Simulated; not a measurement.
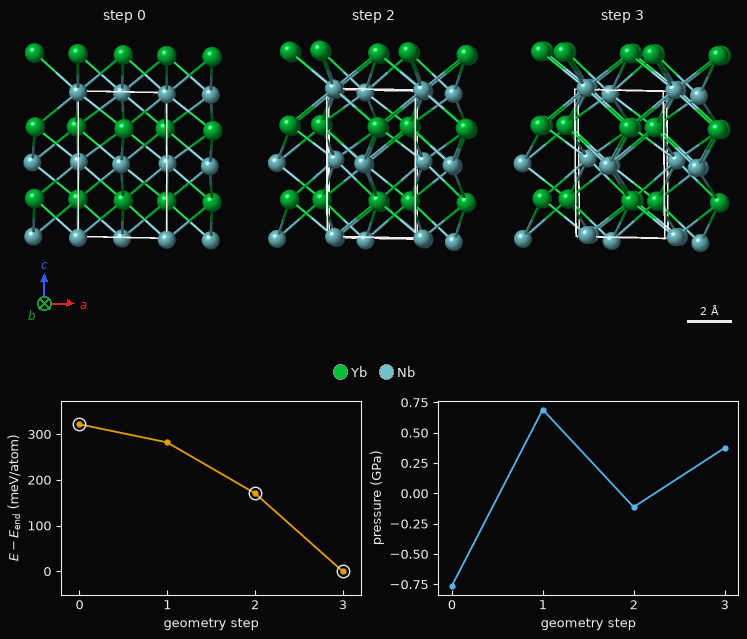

Frames of a relaxation of crystalline YbNb (a generated structure, set up in P1) (coarse preliminary run), marked on the history of the run. Style: ball-and-stick. Shown: the cell of the calculation, along the b axis.

These are results of an electronic-structure code, DFT PBE, scalar-relativistic, plane waves, PAW, not measurements. Settings: plane-wave cutoff 420 eV; k-point mesh 6 × 4 × 4; occupations gaussian; smearing width 0.2 eV; no spin polarisation; cell and atoms relaxed; force threshold 0.025 eV/Å; at most 60 steps.

What happens along the run?

The run was cut off at its time limit before the relaxation converged, so the last structure is only a point on the way. After 3 geometry steps the energy has fallen by 322 meV per atom. Largest force component: 0.37 eV/Å at the start, 1 eV/Å at the end. Pressure: −0.76 GPa at the start and 0.37 GPa at the end. The atom that moves furthest relative to the cell is a Nb atom (0.53 Å roughly along [3 0 1]). Largest moves by element: Nb 0.53 Å, Yb 0.49 Å. The drawn cell changes as follows: a 4.117 → 4.115 Å (0.0 %), b 7.072 → 6.679 Å (−5.6 %), c 7.163 → 7.187 Å (+0.3 %), α 109.5° → 108.1°, β 90.9° → 92.0°, γ 90.7° → 88.1°; the volume changes by −4.6 %. Some distances before and after: Yb–Yb 4.069 → 3.368 Å, Yb–Yb 3.983 → 3.329 Å, Nb–Yb 2.996 → 2.868 Å, Nb–Yb 2.810 → 2.929 Å. Among the angles between lasting bonds that change: Nb–Yb–Nb 178.1° → 142.1°, Yb–Nb–Yb 177.1° → 141.2°, Nb–Yb–Nb 176.3° → 140.7°. The space group stays P1 (No. 1). The run took 5.4 min on 1 thread of Intel(R) Xeon(R) 6975P-C (Granite Rapids) (shared host), peak memory 1.1 GiB. From step 0 to 2: a Nb atom moves most (0.34 Å), volume −2.7 %, energy −151 meV per atom. From step 2 to 3: a Nb atom moves most (0.20 Å), volume −1.9 %, energy −171 meV per atom.

```tsv
step	E − E(0), meV/atom	largest force component, eV/Å	pressure, GPa	volume, Å³/atom
0	0.00	0.3681	-0.76	24.569
1	-39.65	0.5250	0.69	23.796
2	-150.92	0.6963	-0.11	23.898
3	-321.64	1.0382	0.37	23.446
```

Limits of the set-up: 4f states are treated without a Hubbard U.
